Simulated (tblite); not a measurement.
## Frequency calculation of C₅H₁₀N₂OSi

System: C₅H₁₀N₂OSi.
Method: GFN2-xTB harmonic vibrations, gas phase (tblite 0.8.0).

It belongs to a series of runs on one base structure; here: H on Si replaced by CH2CN.

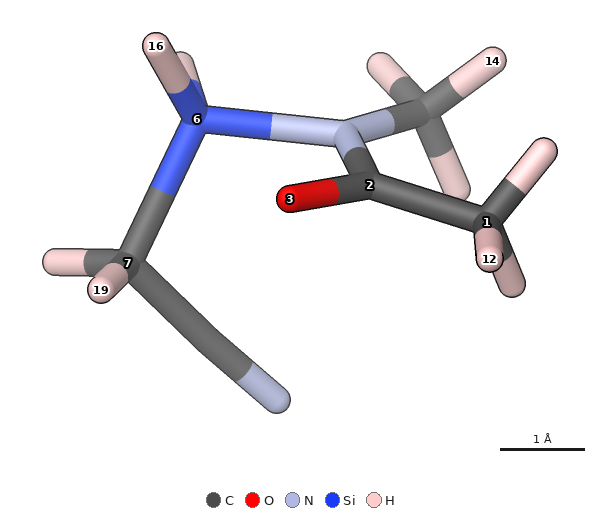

*The input geometry (stick view, seen at a tilt; atoms are numbered from 1 in the order of the input).*

Results in brief

- outcome: converged
- total energy: −747.0839 eV
- zero-point energy: 89.5030 kcal/mol
- hardware: 1 CPU thread, shared host
- wall time: 2.2 s
- peak memory: 0.18 GiB

Input file
```
{"job": {"kind": "ir", "xc": "GFN2-xTB", "basis": "xTB"}, "charge": 0, "multiplicity": 1}
C     -2.053927     1.031935    -0.814946
C     -0.959663     0.639324     0.121727
O     -0.459762     1.395624     0.957406
N     -0.435904    -0.588241     0.099239
C     -0.835702    -1.627946    -0.808527
Si     0.903501    -0.529247     1.262208
C      2.274187     0.639607     0.595327
C      2.068043     0.821545    -0.803765
N      1.851150     0.931284    -1.923046
H     -2.906176     0.363986    -0.704938
H     -1.688669     0.958638    -1.838096
H     -2.358341     2.054466    -0.611356
H     -0.620154    -1.343448    -1.841363
H     -1.903552    -1.837551    -0.714246
H     -0.277930    -2.529338    -0.568942
H      0.501921    -0.290445     2.636725
H      1.410021    -1.906949     1.113606
H      3.262947     0.215848     0.765421
H      2.218206     1.610159     1.085271
```

The first line tells a small driver script what to run in tblite; the rest is the geometry in Å.

Launched with:
```bash
OMP_NUM_THREADS=1 python <driver script> task.json out
```

What the program printed
```
mode    cm-1     km/mol
  1      30.1      3.60
  2      56.4      8.03
  3     108.3      0.83
  4     119.7      0.15
  5     143.5      1.89
  6     154.6     52.01
  7     172.0      1.56
  8     218.0      9.35
  9     263.5      9.12
 10     291.6      0.83
 11     378.4      3.42
 12     396.0     25.44
 13     469.7      2.61
 14     524.5     31.44
 15     535.8     15.56
 16     568.5     21.55
 17     617.9     65.40
 18     657.1     30.12
 19     718.0      4.61
 20     752.4    151.78
 21     784.1    221.04
 22     833.4    188.52
 23     911.6     25.01
 24    1004.1     13.16
 25    1005.4     21.16
 26    1016.5     13.11
 27    1071.6      1.25
 28    1099.9      0.78
 29    1125.9     25.99
 30    1173.1     95.53
 31    1239.8    100.29
 32    1369.0     20.12
 33    1403.8     15.88
 34    1406.3     19.55
 35    1444.0     13.73
 36    1454.2      6.29
 37    1466.7    195.14
 38    1477.6     12.18
 39    1481.9     83.51
 40    1632.8    399.11
 41    2183.2    347.42
 42    2372.2    266.85
 43    2396.2    236.00
 44    2957.4     24.76
 45    2972.8     28.15
 46    2996.0     16.41
 47    3007.1      3.98
 48    3017.0      8.62
 49    3023.4      6.00
 50    3042.4     11.73
 51    3062.7      6.41
```

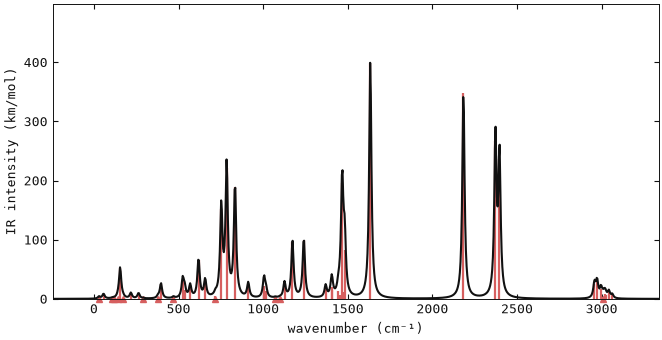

*Harmonic infrared spectrum, unscaled: sticks (degenerate modes added up, dark ones marked on the axis) with a Lorentzian envelope of 16 cm⁻¹ full width, scaled to the tallest stick.*

51 modes from 30 to 3063 cm⁻¹, none imaginary. The strongest line is at 1633 cm⁻¹ (399 km/mol).

Hardware used: one thread of AMD EPYC. The machine was shared with other jobs.
